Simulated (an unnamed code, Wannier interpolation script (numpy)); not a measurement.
## Is 1T NiF2 monolayer topological?

Do the filled bands of 1T NiF2 monolayer carry a topological index?

Calculated with the unnamed code; PBE, plane waves, spinors with spin–orbit coupling.

## 1. The structure

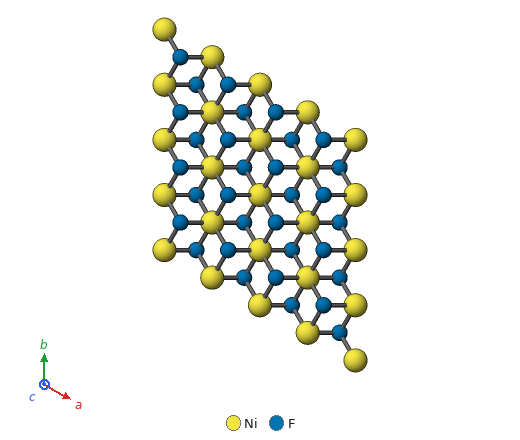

The starting structure, seen from above (nickel yellow, fluorine blue). 4×4×1 cells are drawn. Some periodic images of atoms are drawn too.

The cell holds 3 atoms: 1 Ni and 2 F. Its edges and angles: a = 2.483 Å, b = 2.483 Å, c = 15.090 Å, α = 90.0°, β = 90.0°, γ = 120.0°. own sheet built from covalent radii, 13 A of vacuum; start for a relaxation. Vacuum lies along c.

 

## 2. Coarse relaxation

The built sheet is only a guess, so atoms and in-plane cell are relaxed first, cheaply: no spin–orbit coupling and a coarse mesh. The height of the cell is held.

File input.yaml:

```yaml
crystal:
  lattice:
    - [2.48332, 0.0, 0.0]
    - [-1.24166, 2.150618, 0.0]
    - [0.0, 0.0, 15.09]
  atoms:
    - { symbol: Ni, position: [0.0, 0.0, 0.5], spin: 2.0 }
    - { symbol: F, position: [0.33333333, 0.66666667, 0.56921041] }
    - { symbol: F, position: [0.66666667, 0.33333333, 0.43078959] }
magnetization:
  spin_polarized: true
kpoints:
  mp_grid: { grid: [8, 8, 1] }
scf:
  occupations: { method: fermi_dirac, width: 0.05 }
  max_iter: 100
  lower_state_search: "off"
hamiltonian:
  xc: pbe
  pseudopotentials: { kind: paw, paw: { folder: soft_1 } }
relax:
  adjacent_minimum: "off"
  f_tol: 0.05
  max_steps: 40
  cell: { fix: [c, alpha, beta] }
```

The run is started by

```bash
dft run input.yaml --threads 4 --pin off --max-ram 10240MiB --backend cpu --events-out ev --progress --plain --runs-dir out
```

Numbers of over 12 decimals in the logs are rounded to 6 here.

Output:

```text
Engine: dft, x86_64-unknown-linux-gnu
Pseudopotentials: kind: paw
Pseudopotential: Ni, paw, valence charge 18, recommended cutoff 420 eV (normal), soft_1/Ni.paw
Pseudopotential: F, paw, valence charge 7, recommended cutoff 420 eV (normal), soft_1/F.paw
Functional definition: PBE
  parameter kappa = 0.804
  parameter beta = 0.066725
[...]
F+E_penalty+E_count = -7455.82372717 eV   max|allowed force component| = 3.840e-3 eV/Å   (the final SCF, on the basis selected at the relaxed cell)
  cell:  # Å, volume = 125.5023 Å³
    - [3.098959, 0, 0]
    - [-1.549479, 2.683777, 0]
    - [0, 0, 15.09]
  atoms:
    - { symbol: Ni, position: [0, 0, 0.5] }
    - { symbol: F, position: [0.333333, 0.666667, 0.564997] }
    - { symbol: F, position: [0.666667, 0.333333, 0.435003] }
[key lines of the parts left out:]
SCF converged after 10 iterations
Magnetization: 2.0000 μB (17.0000 up, 15.0000 down)
Free energy (F): -7455.823727 eV
Fermi energy:    -2.760230 eV
P = ⅓ Tr σ = 0.0030 GPa (0.030 kbar)
```

Elapsed: 6.5 s, on 4 threads of Intel Xeon 6975P-C (Granite Rapids), shared host; peak memory 0.45 GiB; 21 s of CPU time.

Step by step:

| step | energy less that of the first step (eV) | largest force component (eV/Å) | pressure (GPa) | volume (Å³) |
| --- | --- | --- | --- | --- |
| 1 | 0.0000 | 6.6564 | 36.59 | 80.59 |
| 2 | -1.9228 | 3.3893 | 19.36 | 88.66 |
| 3 | -2.9091 | 1.1757 | 7.72 | 97.15 |
| 4 | -3.1886 | 0.1591 | 0.59 | 105.87 |
| 5 | -3.1924 | 0.0299 | -0.44 | 107.23 |
| 6* | -3.4770 | 0.0466 | 3.16 | 107.23 |
| 7 | -3.6068 | 0.1692 | 1.44 | 113.34 |
| 8 | -3.6789 | 0.1049 | -0.19 | 122.85 |
| 9 | -3.6792 | 0.0161 | -0.08 | 123.35 |
| 10 | -3.6796 | 0.0031 | -0.01 | 123.20 |
| 11* | -3.7198 | 0.0083 | 0.36 | 123.20 |
| 12 | -3.7217 | 0.0048 | 0.09 | 124.86 |
| 13 | -3.7214 | 0.0042 | 0.00 | 125.50 |
| 14* | -3.7237 | 0.0038 | 0.00 | 125.50 |

Relaxation steps marked * repeat the geometry before them on a plane-wave basis chosen anew for their cell, so energy and pressure can jump there.

Forces are held to the 12 operations that the run works with; a distortion that breaks them can't arise in this run.

| cell as run | before | after | change |
| --- | --- | --- | --- |
| a (Å) | 2.483 | 3.099 | +24.8 % |
| b (Å) | 2.483 | 3.099 | +24.8 % |

The atoms that moved most (Å, along periodic axes as changes of fractional coordinates times the final cell, across vacuum about the mean position):

| atom | dx | dy | dz | length |
| --- | --- | --- | --- | --- |
| F3 | 0.000 | 0.000 | 0.064 | 0.064 |
| F2 | 0.000 | 0.000 | -0.064 | 0.064 |

Final coordinates:

```
Ni F
1.0
     3.09896    0.00000    0.00000
    -1.54948    2.68378    0.00000
     0.00000    0.00000   15.09000
Ni F
1 2
Direct
  0.00000 0.00000 0.50000
  0.33333 0.66667 0.56500
  0.66667 0.33333 0.43500
```

## 3. Relaxation

A finer mesh and a tighter force limit carry the relaxation on; a new start also renews the basis for the changed cell.

input.yaml, the sections that differ from step 2:

```yaml
crystal:
  lattice:
    - [3.0989589794, 0.0, 0.0]
    - [-1.5494794897, 2.6837772014, 0.0]
    - [0.0, 0.0, 15.09]
  atoms:
    - { symbol: Ni, position: [0.0, 0.0, 0.5], spin: 2.0 }
    - { symbol: F, position: [0.3333333333, 0.6666666667, 0.5649972068] }
    - { symbol: F, position: [0.6666666667, 0.3333333333, 0.4350027932] }
kpoints:
  mp_grid: { grid: [9, 9, 1] }
relax:
  adjacent_minimum: "off"
  f_tol: 0.01
  max_steps: 60
  cell: { fix: [c, alpha, beta] }
# magnetization, scf, hamiltonian: as in step 2
```

Output:

```text
[...]
Crystal: 3 atoms, lattice volume = 125.502 Å³
Basis set: ecut = 420 eV, 2427 PW (Γ), exchange–correlation on 48×48×216 points (8 copies of the dense FFT grid, shifted against one another)
Bands: 21, of which v1, the nominal top of the filled ones, is band 16 counted from 1 (15 counted from 0)
Symmetry: 12 space group operations
[...]
P = ⅓ Tr σ = 0.0035 GPa (0.035 kbar)
--- Relaxed structure (1 steps of the walk, 1 accepted, 1 SCFs on fresh bases) ---
[...]
cell:  # Å, volume = 125.5023 Å³
    - [3.098959, 0.0, 0.0]
    - [-1.549479, 2.683777, 0.0]
    - [0.0, 0.0, 15.09]
  atoms:
    - { symbol: Ni, position: [0.0, 0.0, 0.500000] }
    - { symbol: F, position: [0.333333, 0.666667, 0.564997] }
    - { symbol: F, position: [0.666667, 0.333333, 0.435003] }
[key lines of the parts left out:]
SCF converged after 6 iterations
Magnetization: 2.0000 μB (17.0000 up, 15.0000 down)
Free energy (F): -7455.823667 eV
Fermi energy:    -2.760361 eV
```

It took 1.3 s on 4 threads; peak memory 0.45 GiB.

Little changed from the start: no atom moved by 0.005 Å and no cell edge by 0.1 %.

The relaxations use PAW potentials, the runs below norm-conserving ones.

## 4. SCF on spinors, the unnamed code

Spin–orbit coupling can change the order of the bands, so the run uses two-component states.

Starting order: parallel moments, majority spin along (0.00, 0.00, 1.00).

File input.yaml:

```yaml
crystal:
  lattice:
    - [3.0989589794, 0.0, 0.0]
    - [-1.5494794897, 2.6837772014, 0.0]
    - [0.0, 0.0, 15.09]
  atoms:
    - { symbol: Ni, position: [0.0, 0.0, 0.5], spin: 2.0, spin_axis: [0.0, 0.0, 1.0] }
    - { symbol: F, position: [0.3333333333, 0.6666666667, 0.5649972068] }
    - { symbol: F, position: [0.6666666667, 0.3333333333, 0.4350027932] }
kpoints:
  mp_grid: { grid: [8, 8, 1] }
  band_path:
    path:
      - [0.0, 0.0, 0.0]
      - [0.5, 0.0, 0.0]
      - [0.3333333333, 0.3333333333, 0.0]
      - [0.0, 0.0, 0.0]
    npoints: 15
scf:
  occupations: { method: fermi_dirac, width: 0.05 }
  n_extra_bands: 6
  max_iter: 120
  lower_state_search: "off"
hamiltonian:
  xc: pbe
  pseudopotentials: { kind: nc_fr }
magnetization:
  noncollinear: true
  spin_orbit: true
basis:
  ecutwfc: 1070.0
output:
  write_bands: true
  eigenvalues: true
checkpoint:
  write: ck
```

Output:

```text
Warning: basis.ecutwfc = 1070 eV is below the records' recommended 1333.357926 eV, and the density's cutoff is lower with it unless basis.ecutrho_ratio is high enough to keep the records' density cutoff: compare with a run at a higher cutoff
[...]
Crystal: 3 atoms, lattice volume = 125.502 Å³
Basis set: ecut = 1070 eV, 9987 PW (Γ)
[...]
k-point 0: bands = [... 28 lower, -4.0051, -3.9925, -3.9710, -3.4364, -1.5070, -1.4741, 0.3780, 0.5857, ... 2 higher]
  k-point 1: bands = [... 28 lower, -4.1176, -3.9598, -3.9134, -3.4473, -1.6603, -1.5076, 0.9074, 1.1201, ... 2 higher]
  k-point 2: bands = [... 28 lower, -4.2579, -3.9024, -3.8158, -3.5266, -1.9006, -1.5309, 2.2286, 2.4579, ... 2 higher]
  k-point 9: bands = [... 28 lower, -4.4496, -3.8531, -3.7587, -3.6618, -1.8404, -1.7356, 5.6963, 6.0753, ... 2 higher]
[key lines of the parts left out:]
SCF converged after 14 iterations
Magnetization: |M| = 1.9936 μB,  M = (+0.0000, -0.0000, +1.9936) μB
Free energy (F): -5907.137077 eV
Fermi energy:    -2.717735 eV
```

The job ended after 23 s (4 threads; peak memory 1.6 GiB).

Read from the output:

| Property | Result |
| --- | --- |
| Fermi energy | -2.718 eV |
| gap, the smaller of mesh and path | 1.48 eV |
| magnetization | 1.994 μB |

The run ends ferromagnetic, in the typed pattern.

The cutoff lies under the one recommended for these potentials, to save time; total energies need not be converged at it.

## 5. Topological invariants

The run restarts from the converged density, follows the filled states over planes of the zone, and reads parities where the symmetry of the state allows it.

input.yaml, the sections that differ from step 4:

```yaml
kpoints:
  mp_grid: { grid: [8, 8, 1] }
checkpoint:
  read: ck
output:
  topological_invariants: true
# crystal, scf, hamiltonian, magnetization, basis: as in step 4
```

Output:

```text
[...]
Crystal: 3 atoms, lattice volume = 125.502 Å³
Basis set: ecut = 1070 eV, 9987 PW (Γ)
Bands: 38, of which v1, the nominal top of the filled ones, is band 32 counted from 1 (31 counted from 0)
Symmetry: 6 space group operations + 6 with time reversal
[...]
k-points: 10 of 64 (time reversal used)
[...]
the run has no time-reversal symmetry; each plane has a Chern number C
  bands 32 and 33 are separated throughout the plane, as estimated from the states at the SCF's k-points
  smallest direct gap kept (no minimum is searched for): 1.6260 eV, known to 2.4e-4 eV, at k = (0.0000, 0.2500, 0.0000) in reciprocal vectors
  plane       C
  k3 = 0      0
[key lines of the parts left out:]
Converged-ψ floor refinement (derivative, response, wavefunction or occupation consumer): ⟨swp⟩=7.7  Hψ=1333  notcnv=0
SCF converged after 3 iterations
Magnetization: |M| = 1.9936 μB,  M = (+0.0000, -0.0000, +1.9936) μB
Free energy (F): -5907.137077 eV
Fermi energy:    -2.717752 eV
```

Run time: 15 s. Hardware: 4 threads; peak memory 1.6 GiB; 57 s of CPU time.

Planes of the zone:

| normal | place | result |
| --- | --- | --- |
| b3 | centre | Chern number 0 |

All planes carry Chern number 0, so the filled bands give no quantised Hall current.

## 6. Outcome

```json
{"direct gap between filled and empty bands": "open", "Chern numbers of the planes": "0"}
```

All planes carry Chern number 0, so the filled bands give no quantised Hall current. The typed magnetic state was kept; it was not shown to be the lowest, and a real sample may order otherwise. Without a Hubbard U, semilocal functionals describe the d shells of such compounds poorly.

[Logs and program files are shortened in this print: banners, set-up blocks, solver, clock and traceback lines can be left out without a mark of their own.]

[Logs are printed without paths, hosts, clocks, repeated set-up lines and the standing remarks that a program may print on its own settings, such as how far it seeks lower states.]

[Hosts, paths, dates, database ids (printed as entryN), source tags and the programs' standing remarks are cut or masked in the printed files.]

[Where a cell is said to come from a database of computed structures, the database is the Materials Project.]

[Lattice constants of own cells that a recipe calls measured were typed without a cited source.]
